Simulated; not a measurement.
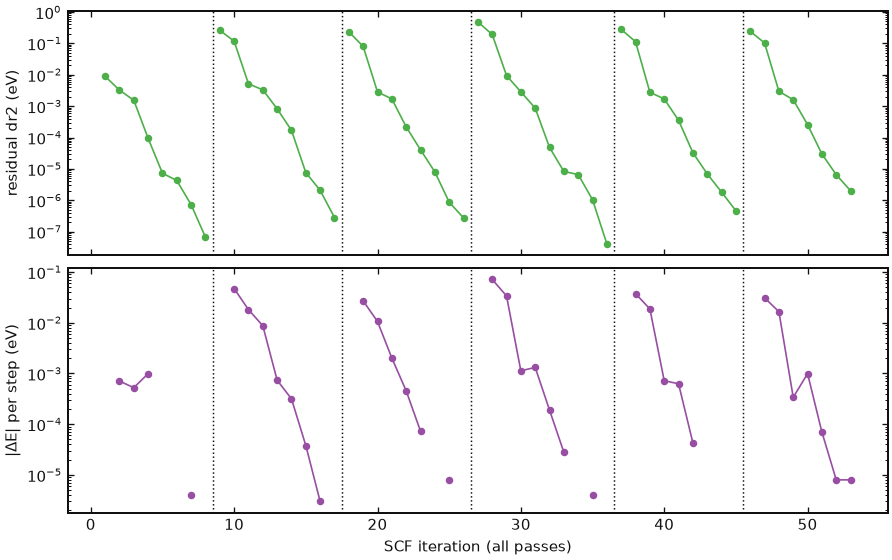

The plot shows the SCF iterations of a calculation: density residual dr2, step-to-step change of the Harris–Foulkes energy. Each stretch between dotted lines is the SCF of one geometry step of a relaxation. Energy differences below 3 × 10⁻⁶ eV aren't drawn. The starting density is a sum of atomic densities corrected by a trained network.

The run: LuBe3 (P1, 8 atoms in the cell), by DFT PBE, scalar-relativistic, plane waves, PAW; cutoff 420 eV, 6×6×4 k-mesh, Gaussian smearing of 0.2 eV.

> Was self-consistency reached?

It did not finish: the time limit cut it off after 53 iterations in all. There are 6 passes, of 8, 9, 9, 10, 9 and 8 iterations. In pass 6, the residual is still falling at the last step (down to 2 × 10⁻⁶).

The PBE cell relaxation behind this (8 atoms in its input) was stopped at its time limit after 9.7 min of wall time on one thread of Arm Neoverse N1, with a peak memory of 0.52 GiB. The host was shared, so the time is rough. The program was a development build.
